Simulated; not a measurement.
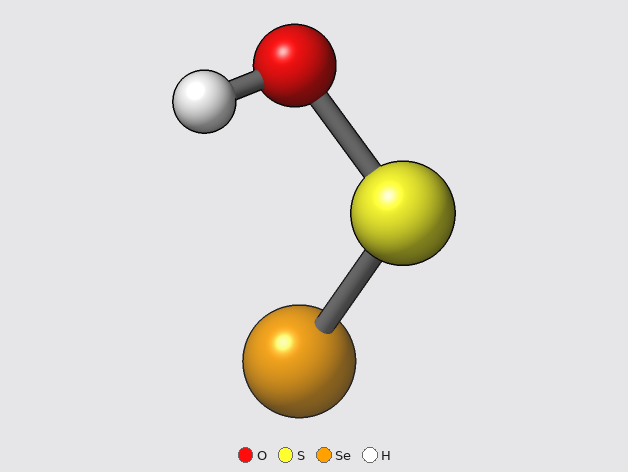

Simulated data, not a measurement (program: the program).

A ball-and-stick model of a molecule.

Charge −1, singlet.

> Which formula does it have?

HOSSe(-), 4 atoms: 1 hydrogen, 1 oxygen, 1 sulfur and 1 selenium.

> How many bonds of each kind are drawn?

1 O–S, 1 S–Se, 1 O–H. Sticks follow a distance rule.

> Which point group does it belong to?

C1.

> How many atoms are distinct by symmetry?

4: 1 O, 1 S, 1 Se, 1 H.

Timing: a run of the PBE0-D4/def2-TZVPD calculation behind this (4 atoms in its input) took 67 s of wall time on 2 threads of Intel Xeon at 2.5 GHz. The host was shared, and the program was a development build.
